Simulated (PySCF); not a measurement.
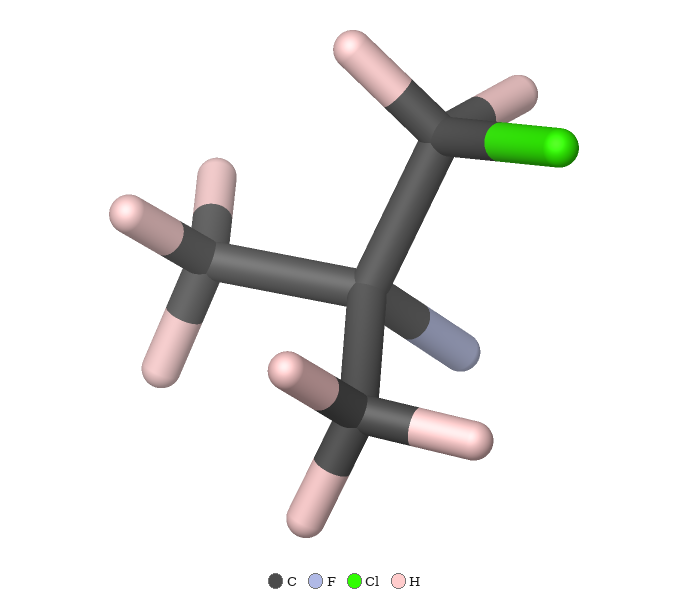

Geometry: an image of a reaction path computed with GFN2-xTB, not a minimum. Level of theory: PBE0/pcSseg-1, gas phase (PySCF 2.14.0).

**What is the dipole moment?**

2.36 D.

**Give the HOMO energy (Kohn–Sham orbital) at this level.**

−8.51 eV.

**Give the HOMO–LUMO gap at this level.**

9.33 eV.

The PBE0/pcSseg-1 NMR shielding run behind this (14 atoms in its input) took 10 s (wall time) on one thread (processor not recorded).
